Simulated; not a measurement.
# The potential across 2H-MoOS bilayer

2H-MoOS bilayer between vacuum on both sides (PBE-D3(BJ), 18 × 18 k-points in the plane). The curve is the electrostatic potential energy of an electron, averaged over planes parallel to the surface; zero is the Fermi level.

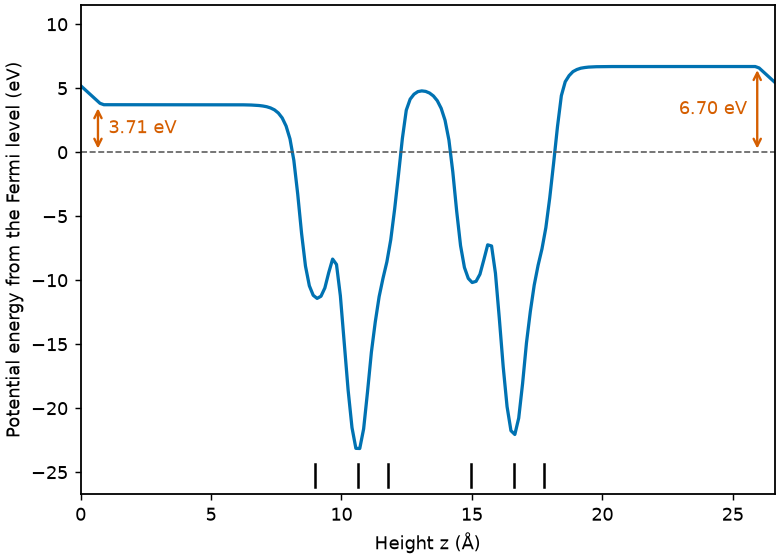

Away from the layers the potential is flat, and its height above the Fermi level is the work function: 6.70 eV on the upper face and 3.71 eV on the lower one. The difference of 2.99 eV is the step that the slab's dipole makes between its two sides. The kink at the cell's edge is the counter-step of the dipole correction. The ticks at the foot mark the six atomic layers, 8.8 Å from the first to the last. Near the atoms the curve depends on how their cores are smoothed; only its flat parts count here. The sheet is a model: the run doesn't tell whether it can be made.

Values given without a source come from calculations.

The run (SCF, bands and DOS, PBE-D3(BJ), MoSO, 6 atoms, k-mesh 18×18×1, cutoff 420 eV) took 10 s on 4 threads of AMD EPYC 9R45 (Zen 5), shared host.
